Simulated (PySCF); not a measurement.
# CeH2S2 (charge +2): single-point calculation

- system: CeH2S2, charge +2
- method: RKS PBE0, Ce lcecp-2-SVP with ECP46, S def2-SVP, H def2-SVP; non-relativistic Hamiltonian with a scalar-relativistic core potential; density fitting (PySCF 2.14.0)

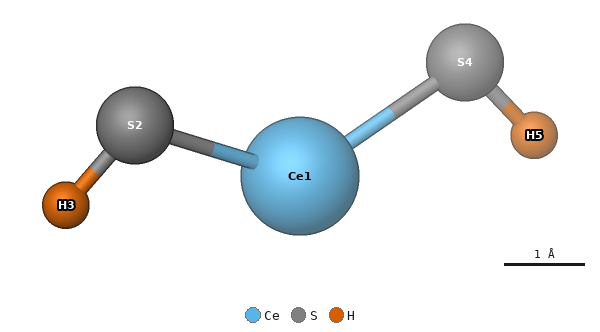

*The structure as given in the input (ball-and-stick view, seen at a tilt; atoms are numbered from 1 in the order of the input). Sticks mark near contacts.*

**The input**
```python
mol = gto.M(atom='''
Ce     0.00000     0.00000     0.00000
S      2.43450     0.00000     1.08950
H      3.24860    -0.33650     0.07810
S     -2.43450     0.00000     1.08950
H     -3.24860     0.33650     0.07810''',
    basis={'Ce': 'lcecp-2-SVP', 'S': 'def2-SVP', 'H': 'def2-SVP'},
    ecp={'Ce': 'lcecp-2-SVP'},
    charge=2, spin=0)
mf = dft.RKS(mol, xc='PBE0')
mf.grids.atom_grid = (50, 194)  # f atoms: at least (60, 302), unpruned
mf = mf.density_fit()  # Ce AutoAux, S def2-universal-JKFIT, H def2-universal-JKFIT
mf.conv_tol = 1e-08; mf.max_cycle = 55
mf.kernel(dm0)
```

The script is an equivalent of the set-up of the self-consistent field. The run itself was carried out by a driver, which started from the orbitals of the step before it where there was one and computed the further properties.

Run on 2 threads of AMD EPYC (Zen 3), 32 GiB of memory available, shared host.

Run as:
```bash
OMP_NUM_THREADS=2 python <driver script>
```

**Output**
```
init E= -835.04877369823
  HOMO = -0.670031954223267  LUMO = -0.586564712245005  gap/eV = 2.27126
cycle= 1 E= -834.85642516168  delta_E= 0.192  |g|= 0.378  |ddm|= 2.49
  HOMO = -0.602899947991676  LUMO = -0.533098752400758  gap/eV = 1.89939
cycle= 2 E= -834.837753460488  delta_E= 0.0187  |g|= 0.448  |ddm|= 0.991
  HOMO = -0.640485301814945  LUMO = -0.504068279637138  gap/eV = 3.71210
cycle= 3 E= -834.86915052117  delta_E= -0.0314  |g|= 0.285  |ddm|= 0.843
  HOMO = -0.637165904590967  LUMO = -0.536378836042033  gap/eV = 2.74256
cycle= 4 E= -834.905654009452  delta_E= -0.0365  |g|= 0.0551  |ddm|= 0.454
  HOMO = -0.638498129954723  LUMO = -0.532018735109225  gap/eV = 2.89745
cycle= 5 E= -834.906868240062  delta_E= -0.00121  |g|= 0.0114  |ddm|= 0.058
  HOMO = -0.638838874941645  LUMO = -0.531222599960691  gap/eV = 2.92839
cycle= 6 E= -834.906918681498  delta_E= -5.04e-05  |g|= 0.0016  |ddm|= 0.013
  HOMO = -0.638960735324765  LUMO = -0.531124036296119  gap/eV = 2.93439
cycle= 7 E= -834.906919841702  delta_E= -1.16e-06  |g|= 0.000203  |ddm|= 0.00263
  HOMO = -0.63896372577693  LUMO = -0.531082580898568  gap/eV = 2.93560
cycle= 8 E= -834.906919877804  delta_E= -3.61e-08  |g|= 5.01e-05  |ddm|= 0.000702
  HOMO = -0.638967276808942  LUMO = -0.531081414006416  gap/eV = 2.93572
cycle= 9 E= -834.906919880289  delta_E= -2.49e-09  |g|= 9.5e-06  |ddm|= 0.000199
  HOMO = -0.638968573794949  LUMO = -0.531081895563039  gap/eV = 2.93575
Extra cycle  E= -834.906919880428  delta_E= -1.39e-10  |g|= 5.26e-06  |ddm|= 4.51e-05
converged SCF energy = -834.906919880428
```

**Summary**

```csv
quantity,value
outcome,converged
total energy,−834.906920 hartree
HOMO,−17.39 eV
LUMO,−14.45 eV
wall time,4.3 s (CPU time 8.6 s)
peak memory,0.4 GiB
```
